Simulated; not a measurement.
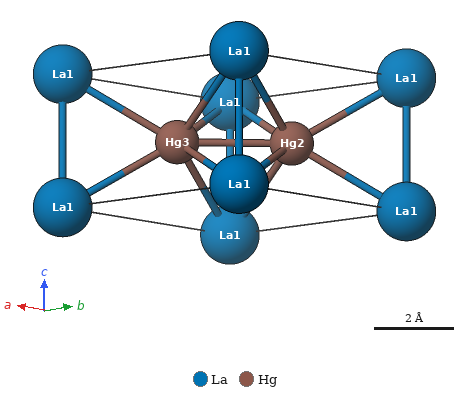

*The input geometry (ball-and-stick view of the cell of the calculation, seen at an oblique angle; atoms are numbered from 1 in the order of the input).*

# Run report: LaHg2, density-of-states calculation

System: LaHg2 (3 atoms in the cell).
Method: DFT PBE+U by linear response, scalar-relativistic, plane waves, PAW, no spin polarisation.

It belongs to a series of runs on one base structure; here: U by linear-response. Figures and captions count atoms from 1; the log counts them from 0 in places.

## The input
```yaml
crystal:
  lattice:
    - [5.0517408586, 0.0, 0.0]
    - [-2.5258704293, 4.3749359169, 0.0]
    - [0.0, 0.0, 3.5061558709]
  atoms:
    - { symbol: La, position: [0.0, 0.0, 0.0] }
    - { symbol: Hg, position: [0.3333333333, 0.6666666667, 0.5] }
    - { symbol: Hg, position: [0.6666666667, 0.3333333333, 0.5] }
basis:
  ecutwfc: 420
  ecutrho_ratio: 4
kpoints:
  mp_grid: { grid: [6, 6, 8] }
hamiltonian:
  xc: pbe
  hubbard:
    sites: [{ species: La, l: f, u_eff: linear-response }]
    lr: { qmesh: [2, 2, 2] }
scf:
  occupations: { method: gaussian, width: 0.05 }
output:
  forces: true
  stress: true
  eigenvalues: true
  populations: true
  hubbard: { sites: [{ species: La, l: f }] }
  dos: { projected: true, de: 0.02 }
  write_density: true
  write_potential: true
  elf: true
  volumetric_format: npy
```

Command:
```bash
dft run input.yaml --threads 4 --pin off --max-ram 6144MiB --backend cpu --events-out ev --progress --plain --runs-dir out
```

## Log
```
Warning: output.stress: scf.convergence.dr2_threshold = 1e-7 eV (the SCF's general default) is looser than the 3e-10 eV advised for a printed stress (1e-10 eV for each atom of the cell: 3). What an SCF threshold leaves in a stress goes as its square root, and in the free energy as the threshold itself, and one threshold admits the most on a small cell: of the crystals measured, under no hybrid functional and no lock of the moments, on runs that ended without the residual-converged pass, on stresses that held no estimate of that error, the worst erred by over 100 MPa in a component at 1e-7 eV an atom and by under 5 at 1e-10. Set scf.convergence.dr2_threshold to 3e-10 eV or tighter. The threshold is an SCF's pass mark: one that does not reach it within its budget of iterations ends unconverged, or closes short of it on a stop that the run arms, and scf.convergence.dr2_threshold's page says what that costs each kind of run
La: projections on atomic orbitals take those of the free atom [Kr 4d10] 4f0 5s2 5p6 5d1 6s2, of charge +0.00 (hamiltonian.pseudopotentials.projection_atoms); the dataset's partial waves leave at most 1.9e-5 of an orbital's norm unspanned inside its sphere
Hg: projections on atomic orbitals take those of the free atom [Kr 4d10 4f14] 5s2 5p6 5d10 6s2, of charge +0.00 (hamiltonian.pseudopotentials.projection_atoms); the dataset's partial waves leave at most 1.0e-4 of an orbital's norm unspanned inside its sphere
Engine: dft, aarch64-unknown-linux-gnu
Pseudopotentials: kind: paw
Pseudopotential: La, paw, valence charge 11, recommended cutoff 420 eV (normal), La.paw
Pseudopotential: Hg, paw, valence charge 20, recommended cutoff 420 eV (normal), Hg.paw
Functional definition: PBE
  parameter kappa = 0.804
  parameter beta = 0.06672455060314922
  exchange = pbe_x(kappa = kappa, mu = beta*pi^2/3)
  correlation = pbe_c(beta = beta)
davidson cushion auto → on  (block headroom 5 < Hubbard manifold empty extent 7; pin scf.eigensolver.cushion to override)
LR-U cycle 1: input U_eff = [0.000] eV
Crystal: 3 atoms, lattice volume = 77.490 Å³
Basis set: ecut = 420 eV, 1529 PW (Γ), exchange–correlation on 72×72×48 points (8 copies of the dense FFT grid, shifted against one another)
Bands: 31, of which v1, the nominal top of the filled ones, is band 26 counted from 1 (25 counted from 0)
Symmetry: 24 space group operations
Space group: P6/mmm (ITA 191), of the structure as read, at distance tolerance 4.3e-5 Å
k-points: 35 of 288
Non-local potential: La, projectors of the file, l = 0: 3, l = 1: 2, l = 2: 2, l = 3: 3
Non-local potential: Hg, projectors of the file, l = 0: 3, l = 1: 2, l = 2: 2, l = 3: 1
PAW form: soft (Blöchl's): semilocal exchange-correlation on the pseudo side does not see the compensation charge
PAW one-centre angular grid: La, 590 points (default); XC on 64 Gauss nodes
PAW one-centre angular grid: Hg, 590 points (default); XC on 64 Gauss nodes
Initial density: superposition of atomic densities (chi_scale 0.1, normalization cell, long waves kept (reshape's long-wave potential 0.00 eV rms))
Initial wavefunctions: pseudopotential atomic-orbital guess
Functional: x = pbe(κ = 0.804, μ = 0.2195149727645171), c = pbe(β = 0.06672455060314922)
iter 1 solved again at ethr=8.49e-2 eV; its pass at ethr=1.00e-1 eV (dr2=4.33e1 eV) is discarded
SCF iter   1: F=—  HF=-33883.816725 eV  |F-HF|=—  |Δ(HF+E_count)|=         —  Δρ=1.52e-1  dr2=4.21e1  ethr=8.49e-2  ⟨swp⟩=2.0  Hψ=5290  notcnv=0
preconditioner: auto → Kerker (q_TF=auto, 2.545 Å⁻¹)  [metal: Δε(μ)=0.020 eV  Ē_g=6.162 eV  σ=0.050 eV  W_gap=0.22  n_scr=26 (ndim 8)  ℏωp=24.2 eV  f_vac=0.000  D(μ)=11.74/eV (n_scr^D=190)]
iter 2 solved again at ethr=4.95e-3 eV; its pass at ethr=8.25e-2 eV (dr2=2.52e0 eV) is discarded
SCF iter   2: F=—  HF=-33879.535604 eV  |F-HF|=—  |Δ(HF+E_count)|=    4.28e0  Δρ=5.46e-2  dr2=2.50e0  ethr=4.95e-3  ⟨swp⟩=3.1  Hψ=5191  notcnv=0  defer=3
SCF iter   3: F=—  HF=-33878.896716 eV  |F-HF|=—  |Δ(HF+E_count)|=   6.39e-1  Δρ=3.44e-2  dr2=1.05e0  ethr=4.91e-3  ⟨swp⟩=3.7  Hψ=2592  notcnv=0  defer=2
SCF iter   4: F=—  HF=-33878.475983 eV  |F-HF|=—  |Δ(HF+E_count)|=   4.21e-1  Δρ=6.72e-3  dr2=4.69e-2  ethr=2.07e-3  ⟨swp⟩=4.7  Hψ=3036  notcnv=0  defer=1
SCF iter   5: F=—  HF=-33878.475691 eV  |F-HF|=—  |Δ(HF+E_count)|=   2.92e-4  Δρ=3.05e-3  dr2=7.97e-3  ethr=9.20e-5  ⟨swp⟩=3.6  Hψ=2670  notcnv=0  defer=2
SCF iter   6: F=—  HF=-33878.474730 eV  |F-HF|=—  |Δ(HF+E_count)|=   9.61e-4  Δρ=7.01e-4  dr2=3.95e-4  ethr=1.56e-5  ⟨swp⟩=3.8  Hψ=2840  notcnv=0
SCF iter   7: F=—  HF=-33878.474733 eV  |F-HF|=—  |Δ(HF+E_count)|=   3.49e-6  Δρ=2.25e-4  dr2=5.89e-5  ethr=7.74e-7  ⟨swp⟩=3.3  Hψ=2802  notcnv=0
SCF iter   8: F=—  HF=-33878.474730 eV  |F-HF|=—  |Δ(HF+E_count)|=   3.30e-6  Δρ=6.25e-5  dr2=3.80e-6  ethr=1.15e-7  ⟨swp⟩=2.9  Hψ=2309  notcnv=0
SCF iter   9: F=—  HF=-33878.474730 eV  |F-HF|=—  |Δ(HF+E_count)|=   2.28e-7  Δρ=2.10e-5  dr2=3.70e-7  ethr=7.45e-9  ⟨swp⟩=3.7  Hψ=2468  notcnv=0
SCF iter  10: F=—  HF=-33878.474730 eV  |F-HF|=—  |Δ(HF+E_count)|=   6.06e-8  Δρ=5.82e-6  dr2=2.74e-8  ethr=7.26e-10  ⟨swp⟩=3.7  Hψ=2488  notcnv=0
SCF iter  11: F=—  HF=-33878.474730 eV  |F-HF|=—  |Δ(HF+E_count)|=   5.49e-9  Δρ=8.95e-7  dr2=1.05e-9  ethr=5.37e-11  ⟨swp⟩=4.0  Hψ=2729  notcnv=0
SCF iter  12: F=—  HF=-33878.474730 eV  |F-HF|=—  |Δ(HF+E_count)|=  3.64e-11  Δρ=2.49e-7  dr2=4.23e-11  ethr=2.07e-12  ⟨swp⟩=3.6  Hψ=2824  notcnv=0
SCF iter  13: F=-33878.474730 eV  HF=-33878.474730 eV  |F-HF|=0.00e0  |Δ(HF+E_count)|=  2.18e-11  Δρ=6.03e-8  dr2=1.94e-12  ethr=1.45e-12 (applied; sched 1.00e-12)  ⟨swp⟩=2.0  Hψ=2232  notcnv=0
SCF 1 converged in 13 iterations: F = -33878.474730 eV  dr2 = 1.94e-12
  greatest PAW one-centre occupation: 1.000 electrons in one spin orbital (limit 2), on the Hg atom at site 2 (counted from 0), in its partial waves of l = 0
LR-U reference ψ shed before the perturbed-orbit SCFs — 0.02 GiB of wavefunction and exchange-operator storage released
NSCF: frozen V_eff on 35 k-points
NSCF: frozen V_eff on 130 k-points
DFPT response loops at q = (0, -0.5, 0) (fractional): preconditioner auto → Kerker (q_TF=auto, 2.545 Å⁻¹) (partly filled bands, converged f_vac=0.000); β = 1.00, the filter's whole step (`scf.mixing.beta` (0.50) is not read by the response loops under this deck's `scf.mixing.preconditioner`; to damp them name `kerker` or `kerker_dos`, under which they read `scf.mixing.beta`, and type it under 1.00, their step now; both keys bind the ground state too); Broyden in place of MSR1
NSCF: frozen V_eff on 130 k-points
DFPT response loops at q = (0, -0.5, -0.5) (fractional): mixed as the last ones told, above
NSCF: frozen V_eff on 35 k-points
DFPT response loops at q = (0, 0, 0) (fractional): mixed as the last ones told, above
NSCF: frozen V_eff on 70 k-points
DFPT response loops at q = (0, 0, -0.5) (fractional): mixed as the last ones told, above
LR-U cycle 1: largest |computed − input| of the U and V asked for = 3.1296 eV
LR-U result after 1 cycle(s), on the 2×2×2 q mesh at shift [0, 0, 0]:
  orbit [0]: n₀ = 0.2229, χ₀ = -0.1635 eV⁻¹, χ = -0.1081 eV⁻¹, U = 3.130 eV (written back: yes)
  q = [0.0000, 0.0000, 0.0000], weight 0.1250: sites [0] shifted on 35 pairs of k-points with 31 bands, 6 passes, the loops' stops and last bands leave some 2.9e-5 eV⁻¹ in χ
  q = [0.0000, 0.0000, -0.5000], weight 0.1250: sites [0] shifted on 35 pairs of k-points with 31 bands, 6 passes, the loops' stops and last bands leave some 2.8e-5 eV⁻¹ in χ
  q = [0.0000, -0.5000, 0.0000], weight 0.3750: sites [0] shifted on 65 pairs of k-points with 31 bands, 6 passes, the loops' stops and last bands leave some 3.0e-5 eV⁻¹ in χ
  q = [0.0000, -0.5000, -0.5000], weight 0.3750: sites [0] shifted on 65 pairs of k-points with 31 bands, 4 passes, the loops' stops and last bands leave some 4.0e-5 eV⁻¹ in χ
SCF iter   1: F=—  HF=-33882.617205 eV  |F-HF|=—  |Δ(HF+E_count)|=         —  Δρ=9.94e-2  dr2=1.89e1  ethr=3.10e-3  ⟨swp⟩=4.0  Hψ=3475  notcnv=0
preconditioner: auto → Kerker (q_TF=auto, 2.545 Å⁻¹)  [metal: Δε(μ)=0.044 eV  Ē_g=7.516 eV  σ=0.050 eV  W_gap=0.45  n_scr=26 (ndim 8)  ℏωp=24.2 eV  f_vac=0.000  D(μ)=2.27/eV (n_scr^D=20)]
SCF iter   2: F=—  HF=-33879.084414 eV  |F-HF|=—  |Δ(HF+E_count)|=    3.53e0  Δρ=3.61e-2  dr2=3.18e0  ethr=3.10e-3  ⟨swp⟩=3.0  Hψ=2543  notcnv=0  defer=37
SCF iter   3: F=—  HF=-33878.325643 eV  |F-HF|=—  |Δ(HF+E_count)|=   7.59e-1  Δρ=1.40e-2  dr2=4.35e-1  ethr=3.10e-3  ⟨swp⟩=3.3  Hψ=1999  notcnv=0  defer=38
SCF iter   4: F=—  HF=-33878.237080 eV  |F-HF|=—  |Δ(HF+E_count)|=   8.86e-2  Δρ=5.89e-3  dr2=4.73e-2  ethr=8.53e-4  ⟨swp⟩=3.8  Hψ=1878  notcnv=0  defer=36
SCF iter   5: F=—  HF=-33878.229897 eV  |F-HF|=—  |Δ(HF+E_count)|=   7.18e-3  Δρ=1.55e-3  dr2=1.61e-3  ethr=9.28e-5  ⟨swp⟩=2.7  Hψ=1429  notcnv=0  defer=36
SCF iter   6: F=—  HF=-33878.229891 eV  |F-HF|=—  |Δ(HF+E_count)|=   6.43e-6  Δρ=3.65e-4  dr2=1.35e-4  ethr=3.16e-6  ⟨swp⟩=2.1  Hψ=1837  notcnv=0  defer=36
SCF iter   7: F=—  HF=-33878.229892 eV  |F-HF|=—  |Δ(HF+E_count)|=   9.41e-7  Δρ=1.11e-4  dr2=1.25e-5  ethr=2.64e-7  ⟨swp⟩=2.1  Hψ=1765  notcnv=0  defer=36
SCF iter   8: F=—  HF=-33878.229902 eV  |F-HF|=—  |Δ(HF+E_count)|=   1.00e-5  Δρ=3.85e-5  dr2=1.67e-6  ethr=2.44e-8  ⟨swp⟩=2.1  Hψ=1558  notcnv=0  defer=36
SCF iter   9: F=-33878.229902 eV  HF=-33878.229902 eV  |F-HF|=7.03e-9  |Δ(HF+E_count)|=   1.22e-7  Δρ=6.78e-6  dr2=3.10e-8  ethr=1.96e-10  ⟨swp⟩=14.5  Hψ=9497  notcnv=0
SCF 2 converged in 9 iterations: F = -33878.229902 eV  dr2 = 3.10e-8
SCF converged after 9 iterations
Free energy (F): -33878.229902 eV
Harris-Foulkes:  -33878.229902 eV  (|F-HF|=7.03e-9)
Internal energy: -33878.225337 eV  (E = F + TS)
E sigma→0 (E₀):  -33878.227619 eV
Entropy (-TS):   -0.004565 eV (-1.522 meV/atom)
Fermi energy:    14.919168 eV
--- Per-component energies (eV) ---
  E_band       = -803.037894
  E_kinetic    = 1401.988603
  E_local      = -5988.773825  (includes V_loc(G=0)·N_el)
  E_nonlocal   = 233.646672
  E_hartree    = 2583.975678
  E_xc         = -583.532791
  E_vxc        = -676.698312  (∫ρ·V_xc dr)
  E_hubbard    = 0.169678  (on-site DFT+U / exact-exchange correction)
  E_vhub       = 0.168278  (the Hubbard potential's part of the band-sum identity)
  E_paw        = -25301.349034  (= ΣΔE_a)
  E_vpaw       = -941.319447  (= ΣTr[D̂ρ^β])
  E_aug_tail   = 0.001881  (compensation charges beyond the density's cutoff)
  E_ewald      = -6224.352199
  E_smearing   = -0.004565  (= −TS)
  E_closure    = -0.000000  (closes the sum)
  Σ components = -33878.229902   (vs F -33878.229902, Δ=0.00e0)
--- Forces (eV/Å), atoms counted from 1 ---
  atom   1  La     0.00000000     0.00000000     0.00000000
  atom   2  Hg     0.00000000    -0.00000000     0.00000000
  atom   3  Hg     0.00000000     0.00000000     0.00000000
  max |Σ_I F_I| component: 5.55e-17 eV/Å
--- Stress (GPa, compression-positive) ---
        3.432315      -0.000000       0.000000
       -0.000000       3.432315       0.000000
        0.000000       0.000000       2.483442
  P = ⅓ Tr σ = 3.1160 GPa (31.160 kbar)
--- Band table (eV; the first three rows and the last of 35) ---
  k-point 0: bands = ["-100.4878", "-100.4841", "-48.9353", "-48.9353", "-48.8995", "-48.8915", "-48.8882", "-48.8882", "-18.4288", "-2.1244", "-2.1244", "-1.4716", "6.4658", "7.0560", "7.3344", "7.3344", "7.5248", "7.5248", "7.6206", "7.7424", "7.7424", "8.1066", "8.1066", "13.6611", "13.6611", "14.2663", "14.4795", "17.4584", "17.4584", "17.7551", "17.7718"]
  k-point 1: bands = ["-100.4877", "-100.4842", "-48.9352", "-48.9352", "-48.9003", "-48.8922", "-48.8882", "-48.8882", "-18.4090", "-2.0993", "-2.0993", "-1.6874", "6.5828", "7.2819", "7.3235", "7.3235", "7.4586", "7.4586", "7.6999", "7.6999", "7.7473", "8.0935", "8.0935", "13.9394", "13.9394", "14.3990", "14.9366", "17.1924", "17.1924", "17.5065", "17.7763"]
  k-point 2: bands = ["-100.4875", "-100.4844", "-48.9349", "-48.9349", "-48.9022", "-48.8940", "-48.8881", "-48.8881", "-18.3610", "-2.1677", "-2.0372", "-2.0372", "6.7815", "7.2153", "7.2153", "7.3956", "7.3956", "7.5994", "7.5994", "8.0105", "8.0571", "8.0571", "8.0656", "14.7019", "14.7019", "14.8336", "15.1661", "16.3641", "16.3641", "16.9015", "17.7705"]
  k-point 34: bands = ["-100.4859", "-100.4859", "-48.9390", "-48.9114", "-48.9114", "-48.9009", "-48.9009", "-48.8838", "-18.2907", "-2.7276", "-1.9941", "-1.9941", "6.7765", "6.9189", "7.0538", "7.0538", "7.5489", "7.5489", "8.0553", "8.2519", "8.2519", "8.6761", "10.6196", "10.6196", "14.3018", "14.3018", "15.5063", "17.2896", "17.2896", "17.5543", "17.6917"]
Occupation matrices written to [file]
--- Löwdin populations: 3 sites ---
  site symbol       q [e]
     0     La     11.8112
     1     Hg     19.2029
     2     Hg     19.2029
  spilling = 0.015355 (of n_electrons = 51.000000)
--- Occupation matrices: 1 shell (run DFT+U table (all-electron-ortho-atomic); ε = 8.34e-4) ---
  La0 f_4F: site group D6h (6/mmm)
  La0 f_4F -      Tr n = 0.0547  λ = 0.006 0.006 0.007 0.008 0.008 0.010 0.010  [5× z3 0.20 E1u(0.40) | 2× z(x2-y2) 0.50 E2u(1.00)]
  Tr n, λ and their labels are of the run-group-symmetrised matrices; stabiliser: 48 of 48 elements of G0×{1,Θ} (closed), max defect 1.7e-17 at τ = 1.8e-4
```

## File populations.tsv
```
# site	symbol	l	j	q
# orbitals = lowdin
# n_electrons = 51.000000
# spilling = 0.015355
# projection_atom_La: [Kr 4d10] 4f0 5s2 5p6 5d1 6s2
# projection_atom_Hg: [Kr 4d10 4f14] 5s2 5p6 5d10 6s2
0	La	0_5S	-	1.962258
0	La	0_6S	-	0.892633
0	La	1_5P	-	5.965304
0	La	2_5D	-	2.875454
0	La	3_4F	-	0.115526
1	Hg	0_5S	-	1.981771
1	Hg	0_6S	-	1.344018
1	Hg	1_5P	-	5.993854
1	Hg	2_5D	-	9.883220
2	Hg	0_5S	-	1.981771
2	Hg	0_6S	-	1.344018
2	Hg	1_5P	-	5.993854
2	Hg	2_5D	-	9.883220
```

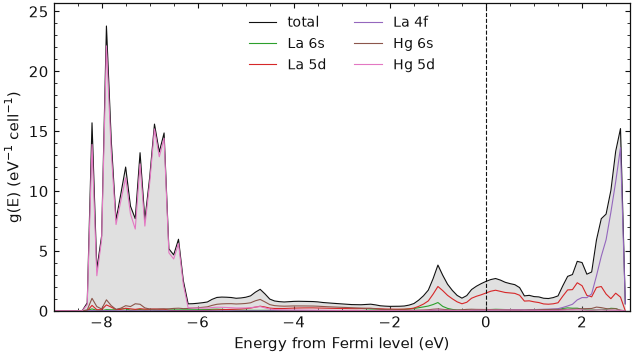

*Density of states (projected on Löwdin-orthogonalised atomic shells), with energies from the Fermi level.*

There are states at the Fermi level: a metal at this level of theory.

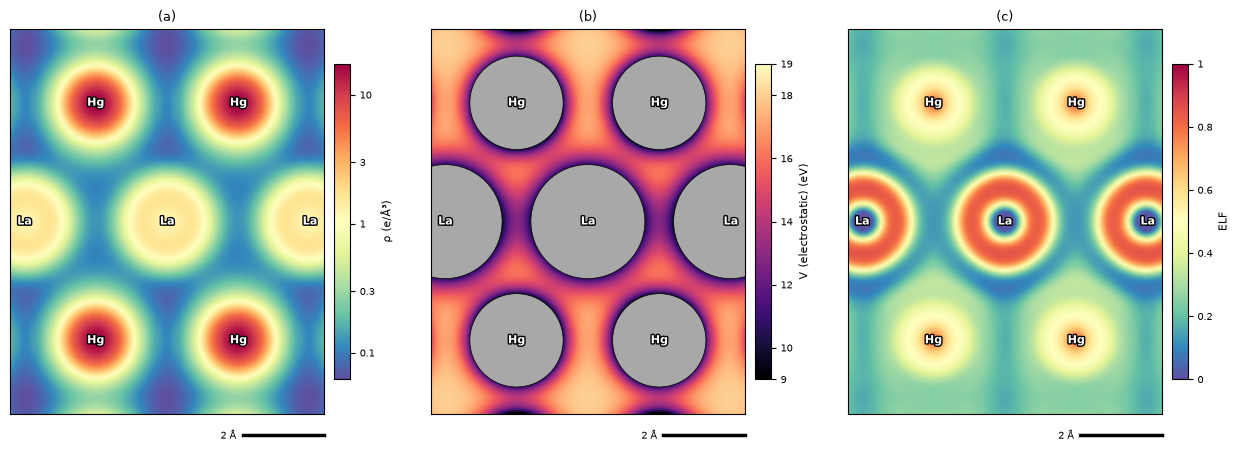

*(a) valence charge density (pseudo); (b) electrostatic potential (local pseudopotential plus Hartree) felt by an electron; (c) ELF on the (110) plane of the conventional cell. Grey discs, where drawn, cover atomic cores.*

Atoms in the plane: La and Hg. La–Hg (3.40 Å): the density is about 0.13 e/Å³ at the midpoint; the ELF is about 0.15 at the midpoint; no shared electron pair. La–La (3.51 Å): the density is about 0.13 e/Å³ at the midpoint; the ELF is about 0.15 at the midpoint (no shared electron pair). Away from the nuclei the density in this plane falls to 0.06 e/Å³ at its lowest. The strong features right at La and Hg lie inside the PAW spheres (semicore, d or f shells) and say nothing about bonding. Outside the cores the potential energy rises away from the atoms and is highest about 2.3 Å from the nearest atoms; outside the discs it spans about 8 eV, and its zero is arbitrary. Core electrons are frozen (PAW), so the fields are smoothed inside the atomic spheres.

## Summary

```csv
quantity,value
outcome,converged
space group (tolerance 0.01 Å),P6/mmm (191)
electrons treated,51
free energy,−33878.2299 eV
Fermi energy,14.919 eV
gap on the k-point mesh,none (metallic)
pressure,3.12 GPa
largest force (length of the vector),under 0.001 eV/Å
hardware,"4 threads of Arm Neoverse V1, 24 GiB of memory available, shared host"
wall time,37 s (CPU time 2.3 min)
peak memory,0.67 GiB
```

Warnings of the run: the SCF threshold is looser than advised for the printed stress. Spin–orbit coupling is left out, which matters for Hg.
